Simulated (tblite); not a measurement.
**GeNH2Cl3: relaxed scan**

System: GeNH2Cl3 (Ge(NH2)Cl3), SMILES [NH2][Ge]([Cl])([Cl])[Cl].
Method: GFN2-xTB relaxed scan under a harmonic restraint, gas phase (tblite 0.8.0).

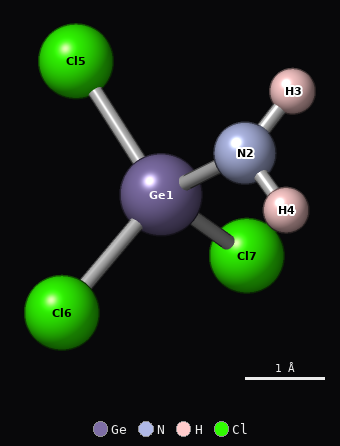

*The input geometry (ball-and-stick view, seen at a tilt; atoms are numbered from 1 in the order of the input). Sticks mark near contacts.*

### Input file
```
{"job": {"xc": "GFN2-xTB", "basis": "xTB", "coordinate": [["t", [4, 0, 1, 2], 0.16666666666666666], ["t", [4, 0, 1, 3], 0.16666666666666666], ["t", [5, 0, 1, 2], 0.16666666666666666], ["t", [5, 0, 1, 3], 0.16666666666666666], ["t", [6, 0, 1, 2], 0.16666666666666666], ["t", [6, 0, 1, 3], 0.16666666666666666]], "kind": "drive"}, "charge": 0, "multiplicity": 1}
Ge     0.017393     0.030685    -0.626751
N      0.106860     0.191082     1.185885
H      0.667872    -0.494349     1.671417
H     -0.770940     0.309051     1.671446
Cl     2.003044     0.006008    -1.327605
Cl    -1.039549     1.711782    -1.327909
Cl    -0.981347    -1.749354    -1.273560
```

The first line tells a small driver script what to run in tblite; the rest is the geometry in Å.

Hardware: 1 CPU thread, shared host.

Launch command:
```bash
OMP_NUM_THREADS=1 python <driver script> task.json out
```

### Log
```
point  coordinate     E/eV
  0     15.000     -535.24352
  1     30.000     -535.23529
  2     45.000     -535.22613
  3     60.100     -535.22297
  4     75.200     -535.22628
  5     90.200     -535.23455
  6    105.200     -535.24385
  7    120.100     -535.24712
  8    135.100     -535.24384
  9    150.000     -535.23483
 10    165.000     -535.22597
 11    180.100     -535.22302
```

### Results in brief

- outcome: converged
- wall time: 1.2 s
- peak memory: 0.18 GiB

Hardware: one thread of Arm Neoverse V1. The machine was shared with other jobs.
